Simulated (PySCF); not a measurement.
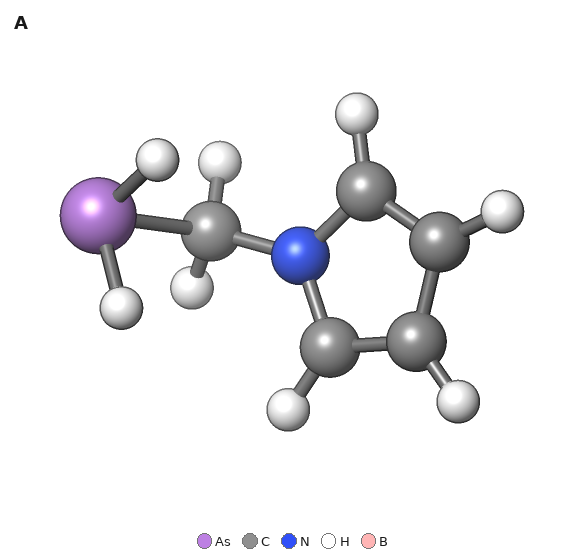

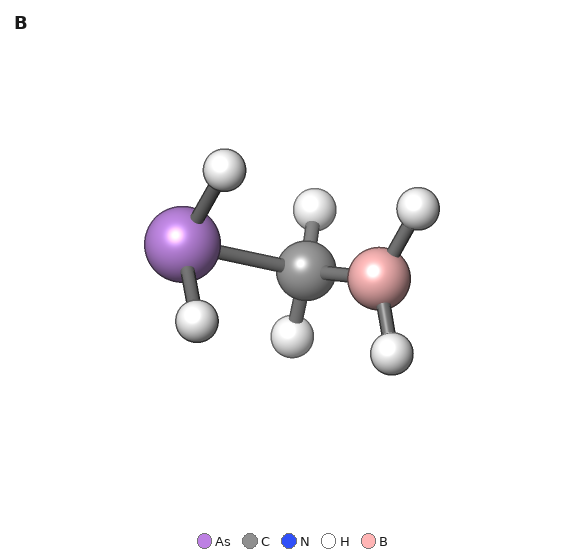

Two related species, optimised with GFN2-xTB; properties computed with PySCF 2.14.0. Both: charge 0, singlet.

What are A and B?

Answer. A is C5H8AsN ([AsH2]Cn1cccc1), B is CH6AsB (BC[AsH2]).

Compare them. With ωB97X-D/def2-SVPD: dipole moment (D), HOMO–LUMO gap (eV), HOMO energy (Kohn–Sham orbital) (eV), lowest vertical singlet excitation (eV), mean static polarisability (bohr³). With GFN2-xTB: mean As–C length (Å), mean As–H length (Å).

| quantity | A | B |
| --- | --- | --- |
| dipole moment (D) | 1.33 | 0.72 |
| HOMO–LUMO gap (eV) | 9.54 | 10.09 |
| HOMO energy (Kohn–Sham orbital) (eV) | −7.97 | −9.36 |
| lowest vertical singlet excitation (eV) | 5.82 | 5.89 |
| mean static polarisability (bohr³) | 95.7 | 61.1 |
| mean As–C length (Å) | 2.011 | 2.009 |
| mean As–H length (Å) | 1.499 | 1.502 |

Each is one conformer, and no frequency run is at hand to confirm it as a minimum.

The geometry is semi-empirical. Around As, B such bond lengths and angles can be off by a tenth of an ångström or more and by several degrees, and values that hang on the shape move with them.

Of two timed runs behind this (TDDFT wB97X-D/def2-SVPD; inputs of 9 to 15 atoms), the shorter took 10 s of wall time and the longer 57 s, on one thread of Arm Neoverse V1. The hosts were shared, so the times are rough.
